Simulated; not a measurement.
# YC3 (built on the sites of a database entry of InC3): a soft mode frozen in, part 3 of 3

Wanted: the energy along a soft mode of YC3 (built on the sites of a database entry of InC3) and the structure at the end.

DFT PBEsol, scalar-relativistic, plane waves, PAW.

So far. Step 5 (Energy along the mode, all amplitudes (two of the runs …): The lowest of the steps tried is the last one, at 0.6 Å, 394 meV/atom below the parent; the bottom of the well need not coincide with a step. Step 7 (The new phase in its own primitive cell): The largest force component left is 0.012 meV/Å and the pressure is 0.000 GPa, within the tolerances set. The cell now holds 10.84 Å³/atom. The relaxed cell has a, b, c = 5.015, 5.233, 6.609 Å (conventional setting).

The structure was built from a prototype and need not be the compound's stable phase.

## 8. Modes of the new phase, k-mesh 8×8×6

A relaxed structure may still be a saddle point, so its zone-centre modes are computed. No field response is asked, since the mesh shows no gap.

input.yaml reads:

```yaml
crystal:
  lattice:
    - [2.507460347, -2.6163386688, 0.0]
    - [2.507460347, 2.6163386688, 0.0]
    - [0.0, 0.0, 6.6094928845]
  atoms:
    - { symbol: "Y", position: [0.0, 0.0, 0.5] }
    - { symbol: "Y", position: [0.0, 0.0, 0.0] }
    - { symbol: C, position: [0.732292672, 0.541506571, 0.75] }
    - { symbol: C, position: [0.267707328, 0.458493429, 0.25] }
    - { symbol: C, position: [0.458493429, 0.267707328, 0.75] }
    - { symbol: C, position: [0.541506571, 0.732292672, 0.25] }
    - { symbol: C, position: [0.5, 0.5, 0.5] }
    - { symbol: C, position: [0.5, 0.5, 0.0] }
kpoints:
  mp_grid: { grid: [8, 8, 6] }
hamiltonian:
  xc: pbesol
scf:
  occupations: { method: methfessel_paxton, width: 0.15 }
output:
  eigenvalues: true
phonons:
  method: dfpt
```

Launch:

```
> dft run input.yaml --threads 8 --pin off --max-ram 14336MiB --backend cpu --events-out ev --progress --plain --runs-dir out
```

Numbers of over 12 decimals in the logs are rounded to 6 here.

The log of the run:

```text
[...]
Crystal: 8 atoms, lattice volume = 86.721 Å³
Basis set: ecut = 420 eV, 1691 PW (Γ), exchange–correlation on 50×50×96 points (8 copies of the dense FFT grid, shifted against one another)
Bands: 31, of which v1, the nominal top of the filled ones, is band 23 counted from 1 (22 counted from 0)
Symmetry: 8 space group operations
k-points: 196 of 384 (irreducible under 1 space group operation, time reversal used)
[...]
SCF iter   1: F=—  HF=-9062.744010 eV  |F-HF|=—  |Δ(HF+E_count)|=         —  Δρ=1.47e-2  dr2=2.68e-1  ethr=1.77e-3  ⟨swp⟩=4.6  Hψ=24938  notcnv=0
[...]
SCF iter  10: F=-9062.676041 eV  HF=-9062.676041 eV  |F-HF|=1.82e-12  |Δ(HF+E_count)|=  1.82e-12  S|Δr|=    0.00e0  Δρ=2.22e-8  dr2=5.60e-13  ethr=1.00e-12  ⟨swp⟩=10.6  Hψ=28219  notcnv=0
SCF 1 converged in 10 iterations: F = -9062.676041 eV  dr2 = 5.60e-13
[...]
DFPT response loops at Γ: preconditioner auto → Kerker (q_TF=auto, 2.455 Å⁻¹) (partly filled bands, converged f_vac=0.000); β = 1.00, the filter's whole step (`scf.mixing.beta` (0.50) is not read by the response loops under this deck's `scf.mixing.preconditioner`; to damp them name `kerker` or `kerker_dos`, under which they read `scf.mixing.beta`, and type it under 1.00, their step now; both keys bind the ground state too); Broyden in place of MSR1
SCF converged after 10 iterations
[...]
Free energy (F): -9062.676041 eV
[...]
Internal energy: -9062.674641 eV  (E = F + TS)
E sigma→0 (E₀):  -9062.675691 eV
Entropy (-TS):   -0.001399 eV (-0.175 meV/atom)
Fermi energy:    12.052103 eV
[...]
--- Band table (eV; the first three rows and the last of 196) ---
  k-point 0: bands = [... 19 lower, 9.3892, 9.7398, 11.1052, 11.2929, 11.5229, 12.7863, 14.6790, 14.7832, ... 4 higher]
  k-point 1: bands = [... 19 lower, 9.3707, 9.9690, 10.4337, 11.7178, 12.0192, 12.2568, 13.6558, 14.5033, ... 4 higher]
  k-point 2: bands = [... 19 lower, 9.4912, 9.8393, 10.4968, 11.1944, 12.0293, 12.2333, 13.5867, 13.7918, ... 4 higher]
  k-point 195: bands = [... 19 lower, 9.3225, 9.8307, 9.8307, 12.6938, 12.6938, 16.0871, 16.0871, 16.6341, ... 4 higher]
--- Phonons (Γ-DFPT): 9 representative perturbations + reference, on 196 of 384 k-points (Σ response iterations 27) ---
  k mesh reduced under 1 symmetry operation, with k and −k counted as one. Each operation leaves every solved perturbation unchanged. A smaller set is not used because it would not reduce the number of displacements times k-points to solve
  ASR residual: 9.188e-6 → 0.000e0 eV/Å²; symmetrization residual: 3.144e-6 eV/Å²
  ASR residual per site (eV/Å²): 6.12e-6 6.12e-6 9.19e-6 9.19e-6 9.19e-6 9.19e-6 4.50e-6 4.50e-6
  Γ frequencies (cm⁻¹): -713.93 -703.18 -458.89 -394.40 -166.67 0.00 0.00 0.00 90.17 167.65 169.17 197.30 258.69 271.22 291.15 304.87 332.34 362.20 378.89 390.21 390.93 406.57 1326.88 1339.70
  non-analytic LO–TO correction: not included (Born effective charges unavailable; polar crystals: no LO–TO splitting at Γ)
```

It took 35 s on 8 threads of Intel Xeon 6975P-C (Granite Rapids), shared host; peak memory 2 GiB; 3.9 min of CPU time.

This step gave:

* sum-rule residual before enforcement: 9.19e-6 eV/Å²
* point group: mmm
* highest optical mode at the zone centre (no LO-TO term): 1340 cm⁻¹
* lowest optical zone-centre mode: -713.9 cm⁻¹

Patterns of degenerate modes are one choice out of their space. The modes at Γ (shares of kinetic energy by element, %) (negative means imaginary):

| mode | frequency (cm⁻¹) | symmetry | Y % | C % |
| --- | --- | --- | --- | --- |
| 1 | -713.9 | B1u | 0 | 100 |
| 2 | -703.2 | Au | 0 | 100 |
| 3 | -458.9 | B2g | 0 | 100 |
| 4 | -394.4 | B2u | 0 | 100 |
| 5 | -166.7 | B3g | 0 | 100 |
| 6 | 0.0 | acoustic | 71 | 29 |
| 7 | 0.0 | acoustic | 71 | 29 |
| 8 | 0.0 | acoustic | 71 | 29 |
| 9 | 90.2 | B1u | 85 | 15 |
| 10 | 167.7 | B3u | 0 | 100 |
| 11 | 169.2 | Au | 95 | 5 |
| 12 | 197.3 | B2u | 74 | 26 |
| 13 | 258.7 | B1u | 31 | 69 |
| 14 | 271.2 | B2u | 17 | 83 |
| 15 | 291.1 | B2u | 38 | 62 |
| 16 | 304.9 | B1u | 12 | 88 |
| 17 | 332.3 | B1g | 0 | 100 |
| 18 | 362.2 | Ag | 0 | 100 |
| 19 | 378.9 | B3u | 22 | 78 |
| 20 | 390.2 | B1g | 0 | 100 |
| 21 | 390.9 | Au | 5 | 95 |
| 22 | 406.6 | B3u | 7 | 93 |
| 23 | 1326.9 | Ag | 0 | 100 |
| 24 | 1339.7 | B2u | 0 | 100 |

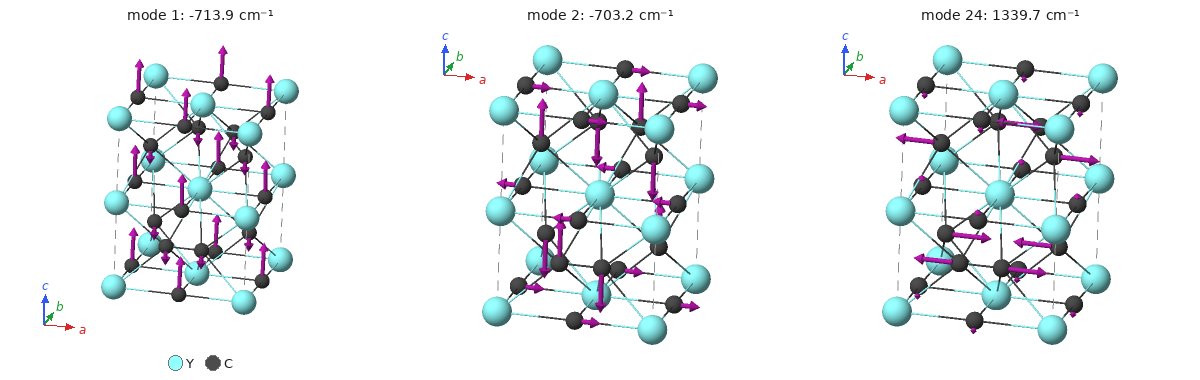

Displacement patterns of modes 1, 2 and 24 at Γ; arrows are exaggerated. Some periodic images of atoms are drawn too.

Before it was imposed, the acoustic sum rule was missed by 9.2e-6 eV/Å². Small misses are needed for a sound result but don't prove that mesh and cutoff are converged. The lowest optical mode is imaginary, 713.9i cm⁻¹, so the energy falls along it.

## 9. The phases reached

The phases reached along the modes that were followed are set side by side.

Energies are those of the first relaxation, on the mesh of the frozen mode; space group, volume and gap are those of the last relaxation. Phases, by row:

| mode frozen in | space group | energy from parent (meV/atom) | volume (Å³/atom) | gap on mesh (eV) | lowest zone-centre optical mode (cm⁻¹) | largest shift (Å) |
| --- | --- | --- | --- | --- | --- | --- |
| parent | Pm-3m | 0 | 10.66 | 0 | – | – |
| q = (-0.5, -0.5, -0.5), 798i cm⁻¹ | Fm-3m | -1102 | 10.83 | 0 | -474.5 | 0.565 |
| q = (0, 0, -0.5), 518i cm⁻¹ | Cmcm | -1078 | 10.84 | 0 | -713.9 | 0.986 |
| q = (0, 0, -0.5), 518i cm⁻¹ | Pmma | -707 | 10.2 | 0 | -658.4 | 1.321 |
| q = (0, 0, -0.5), 518i cm⁻¹ | Cmcm | -1078 | 10.84 | 0 | -713.9 | 0.986 |

## 10. Results

```yaml
unstable_mode_of_the_parent: q = (0, 0, -0.5), 518i cm⁻¹
depth_at_the_lowest_point_sampled: 394 meV/atom
largest_atomic_shift_at_that_point: 0.6 Å
space_group_reached_within_0p01_a: Cmcm
energy_gained_over_the_parent_first_relaxation_on_the_mesh_of_the_frozen_mode: 1078 meV/atom
volume_per_atom_phase_reached: 10.8 Å³
lowest_optical_zone_centre_mode_phase_reached: -714 cm⁻¹
highest_optical_mode_at_the_zone_centre_no_lo_to_term_phase_reached: 1340 cm⁻¹
```

Along this mode the structure falls into Cmcm, 1078 meV/atom below the parent. At the parent's cell the well is 393.5 meV/atom deep on the steps tried, with its lowest point at a shift of 0.6 Å. That is the last step tried, so the steps alone don't bracket the bottom of the well. Relaxing atoms and cell changes the gain by +684.34 meV/atom against the lowest step (energies at zero smearing). Most of the total comes from this relaxation. The new phase still has an imaginary mode at the zone centre of its cell, so it is a saddle point on the way to a lower structure. Of the 4 patterns followed to their end from this parent, this one ends 24.3 meV/atom above the lowest, Fm-3m. Each path keeps the symmetry of its pattern, so a lower phase may lie along a pattern not tried. The q mesh stands for a supercell only 7.0 Å across, so branches between the solved wavevectors are rough. With no gap, or one that is small against the smearing, the frequencies hang on the k mesh and the smearing, most of all near Kohn anomalies. The phonon runs are without spin polarisation, although the cell has an odd electron count. The starting cell was built on a prototype and not taken from a measurement, so the phase need not exist.

[Logs are printed without paths, hosts, clocks, repeated set-up lines and the standing remarks that a program may print on its own settings, such as how far it seeks lower states.]

[Hosts, paths, dates, database ids (printed as entryN), source tags and the programs' standing remarks are cut or masked in the printed files.]
